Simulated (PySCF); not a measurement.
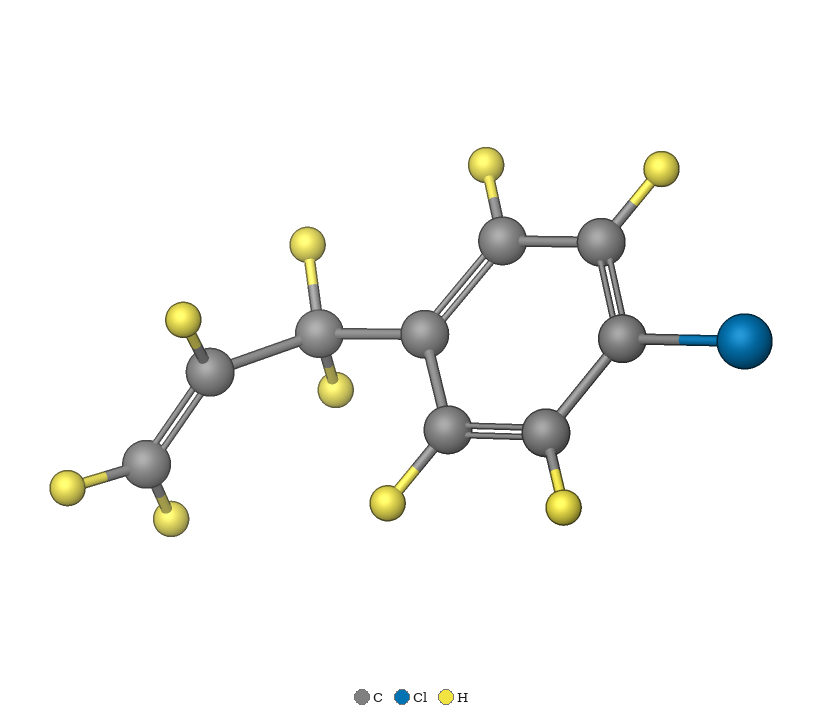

Ball-and-stick drawing of a structure.

Computed geometry: PBE0-D3(BJ)/def2-SVP optimisation. No frequency run is at hand to confirm it as a minimum.

Count the atoms of each element.

C9H9Cl, 19 atoms: 9 carbon, 9 hydrogen and 1 chlorine.

Count the bonded pairs by element.

9 C–C, 9 C–H, 1 C–Cl.

More results for the same structure follow; atom numbers are the same in all pictures, views and colours differ.

### Geometry

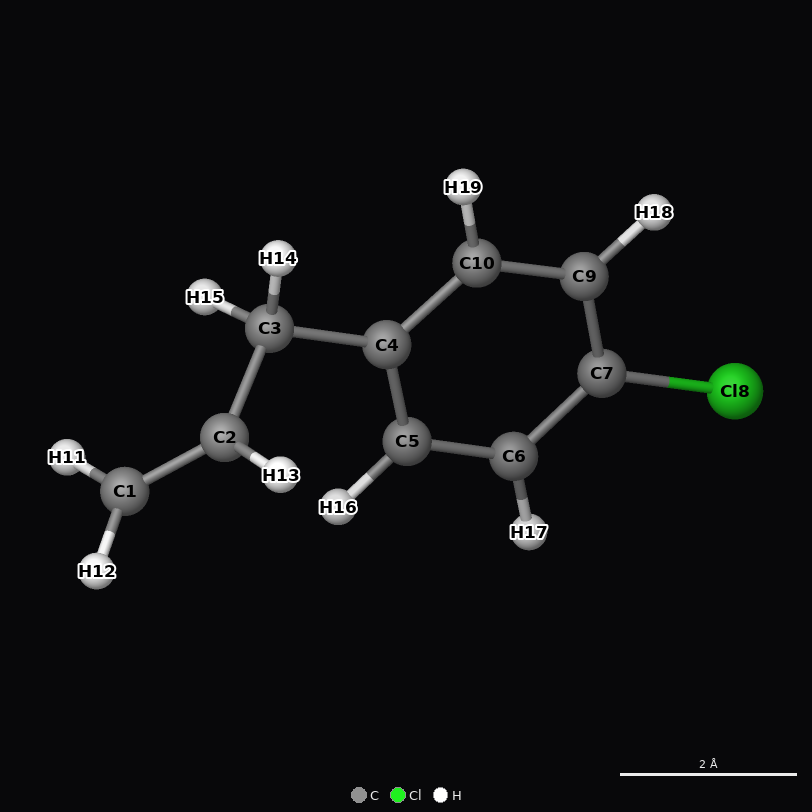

No frequency run is at hand to confirm it as a minimum.

List the bonds and their lengths. Leave out bonds to hydrogen.

```json
{"bond": "C1–C2", "length (Å)": "1.334", "order": "double"}
{"bond": "C2–C3", "length (Å)": "1.498", "order": "single"}
{"bond": "C3–C4", "length (Å)": "1.512", "order": "single"}
{"bond": "C4–C5", "length (Å)": "1.400", "order": "aromatic"}
{"bond": "C4–C10", "length (Å)": "1.398", "order": "aromatic"}
{"bond": "C5–C6", "length (Å)": "1.391", "order": "aromatic"}
{"bond": "C6–C7", "length (Å)": "1.395", "order": "aromatic"}
{"bond": "C7–Cl8", "length (Å)": "1.733", "order": "single"}
{"bond": "C7–C9", "length (Å)": "1.393", "order": "aromatic"}
{"bond": "C9–C10", "length (Å)": "1.393", "order": "aromatic"}
```

### Electronic properties

No frequency run is at hand to confirm it as a minimum. Method: PBE0/pcSseg-1 in tetrahydrofuran (IEF-PCM) (PySCF 2.14.0).

Computed properties:

- dipole moment: 2.49 D
- HOMO energy (Kohn–Sham orbital): −6.98 eV
- LUMO energy (Kohn–Sham orbital): −0.58 eV
- HOMO–LUMO gap: 6.40 eV

### Quadrupole coupling

No frequency run is at hand to confirm it as a minimum. Electric field gradients from the ground-state density, PBE0/pcSseg-1 in benzene (IEF-PCM) (PySCF 2.14.0), non-relativistic apart from any core potentials.

Give the largest field-gradient component, the quadrupole coupling constant and the asymmetry for 35Cl at Cl8 (Q = −81.7 mb), 2H at H11 (Q = 2.86 mb), 2H at H12 (Q = 2.86 mb), 2H at H13 (Q = 2.86 mb), 2H at H14 (Q = 2.86 mb).

| atom | V_zz (a.u.) | e²qQ/h (MHz) | η |
| --- | --- | --- | --- |
| Cl8 | 3.864 | −74.2 | 0.08 |
| H11 | 0.303 | 0.203 | 0.06 |
| H12 | 0.307 | 0.206 | 0.05 |
| H13 | 0.296 | 0.199 | 0.06 |
| H14 | 0.282 | 0.190 | 0.03 |

### NMR shielding

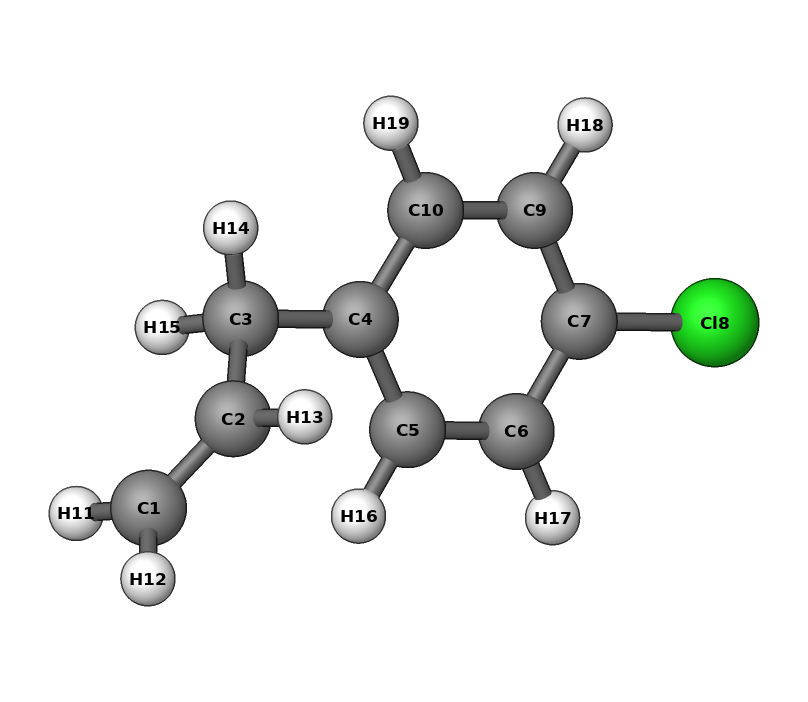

No frequency run is at hand to confirm it as a minimum. Method: GIAO PBE0/pcSseg-1 NMR shielding, non-relativistic, IEF-PCM tetrahydrofuran (PySCF 2.14.0). Principal shieldings σ11 ≤ σ22 ≤ σ33, span Ω = σ33 − σ11, skew κ = 3(σiso − σ22)/Ω.

Give the shielding tensors of the Cl atoms.

```json
{"atom": "Cl8", "σ11": "566.5", "σ22": "597.8", "σ33": "1018.8", "σiso": "727.7", "Ω": "452.3", "κ": "0.86"}
```

Shieldings and span in ppm.

Wall time of the runs with 19 atoms in the input: PBE0/pcSseg-1 NMR shielding (2 runs), 98 s to 1.7 min each; PBE0-D3(BJ)/def2-SVP geometry optimisation, 7.4 min. They ran on one thread (processor not recorded). This isn't a like-for-like benchmark.
